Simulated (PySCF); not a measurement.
## Electronic structure of C4H9FNSi2 (SMILES F[SiH]N(C[SiH3])C1C=C1) (doublet) in real space

```yaml
atoms:
  - { symbol: F, position_ang: [-0.2457, 1.6983, 2.4335] }
  - { symbol: Si, position_ang: [-1.2339, 0.8150, 1.4830] }
  - { symbol: N, position_ang: [-0.3623, 0.6742, 0.0081] }
  - { symbol: C, position_ang: [1.0617, 0.9230, -0.0948] }
  - { symbol: Si, position_ang: [2.1537, -0.5682, 0.3957] }
  - { symbol: C, position_ang: [-0.9196, -0.0932, -1.0544] }
  - { symbol: C, position_ang: [-2.1959, -0.8274, -0.8500] }
  - { symbol: C, position_ang: [-1.1319, -1.5765, -0.9389] }
  - { symbol: H, position_ang: [-2.3725, 1.7076, 1.3085] }
  - { symbol: H, position_ang: [1.2753, 1.2284, -1.1250] }
  - { symbol: H, position_ang: [1.2997, 1.7746, 0.5444] }
  - { symbol: H, position_ang: [1.7054, -1.0595, 1.6985] }
  - { symbol: H, position_ang: [3.5456, -0.1182, 0.4333] }
  - { symbol: H, position_ang: [2.0142, -1.6309, -0.6049] }
  - { symbol: H, position_ang: [-0.6772, 0.3349, -2.0277] }
  - { symbol: H, position_ang: [-3.2450, -0.7336, -0.7121] }
  - { symbol: H, position_ang: [-0.6786, -2.5364, -0.9072] }
```

Geometry: GFN2-xTB.

The calculation used PySCF 2.14.0, density-fitted response routines, UKS B3LYP, pcH-1 on C F H N Si, non-relativistic, mean-field spin-orbit, GIAO.

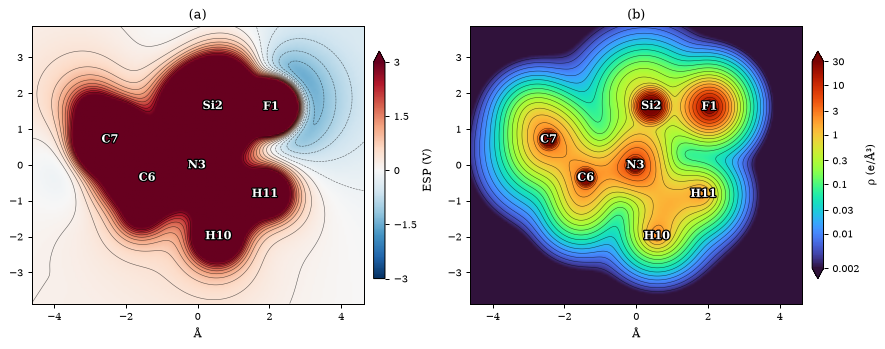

Figure 1. (a) electrostatic potential; (b) total electron density on the plane of atoms N3, C6 and C7.

**Interpret the plot.**

Atoms in the plane: F, Si, N, C and H.
C–N (1.42 Å): ρ at the midpoint is about 2 e/Å³.
Si–F (1.63 Å): the density is about 1 e/Å³ at the midpoint.
Si–N (1.72 Å): the density is about 1.1 e/Å³ at the midpoint.
C–C (1.49 Å): ρ at the midpoint is about 1.6 e/Å³.
In this plane, outside the dense part of the molecule, the potential is most negative (−1.5 V) near F1.

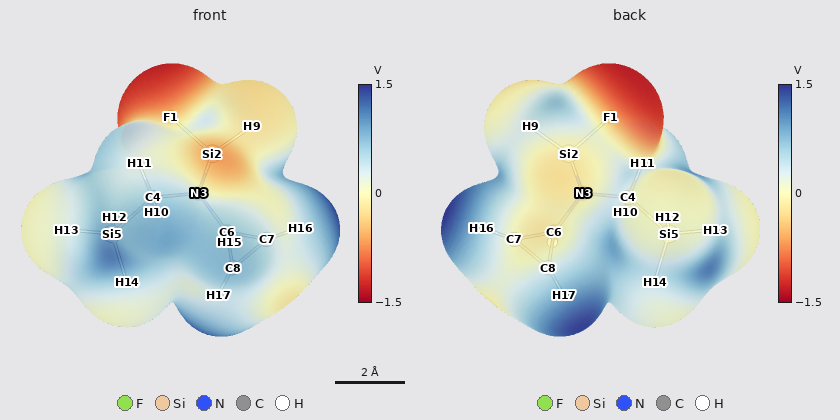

Figure 2. The molecular electrostatic potential painted on the density surface at 0.002 e/bohr³, seen from the front and from behind; the colour scale runs from red (negative) to blue (positive).

**Describe the electrostatic potential map.**

The most negative region (about −1.3 V) lies over F1, the most positive (about +1.4 V) over H16 and H17.

The PySCF run behind this (17 atoms in its input) took 2.2 min of wall time on one thread of Arm Neoverse V1, with a peak memory of 1.1 GiB. The host was shared with other jobs.
